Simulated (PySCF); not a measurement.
```tsv
atom	x (Å)	y (Å)	z (Å)
C	1.7351	0.5307	0.4049
C	1.3262	-0.7954	-0.2288
C	-0.0943	-0.7917	-0.8076
B	-1.2851	-0.5110	0.2549
N	-1.5052	1.1094	0.3596
Cl	-2.9376	-1.0197	-0.4314
H	2.7892	0.5112	0.6743
H	1.1661	0.7133	1.3149
H	1.5836	1.3546	-0.2916
H	2.0354	-1.0327	-1.0261
H	1.4021	-1.5823	0.5232
H	-0.2498	-1.7687	-1.2699
H	-0.1287	-0.0702	-1.6307
H	-1.1440	-0.9380	1.3501
H	-2.2771	1.2967	0.9941
H	-1.7667	1.4297	-0.5703
H	-0.6562	1.5761	0.6693
```

Geometry: GFN2-xTB.

All numbers below come from PBE0/pcSseg-1, SCF density, gas phase, non-relativistic (PySCF 2.14.0).

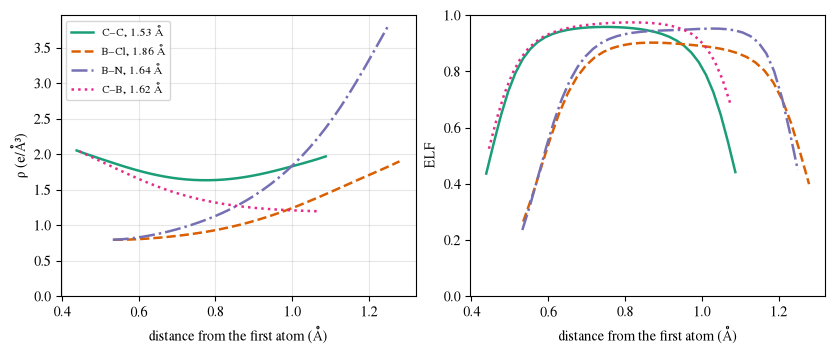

C3H11BClN. Electron density and electron localisation function along straight lines between neighbouring atoms. The curves leave out the atomic cores.

Q: Compare the contacts.

A: C–C (1.53 Å): ρ at the midpoint is about 1.6 e/Å³; the ELF peaks at about 0.95 between the atoms (localised, covalent bonding).
B–Cl (1.86 Å): ρ is about 1.1 e/Å³ halfway, with its minimum of 0.79 e/Å³ about 0.6 Å from B; the ELF peaks at about 0.90 between the atoms: a shared but strongly polarised pair.
B–N (1.64 Å): ρ at the midpoint is about 1.2 e/Å³; the ELF peaks at about 0.95 between the atoms; a polar covalent bond.
C–B (1.62 Å): ρ at the midpoint is about 1.3 e/Å³; the ELF peaks at about 1 between the atoms (a covalent bond).

Timing: the PBE0/pcSseg-1 NMR shielding run behind this (17 atoms in its input) took 29 s of wall time on one thread of Arm Neoverse V1, with a peak memory of 0.75 GiB. The host was shared, so the time is rough.
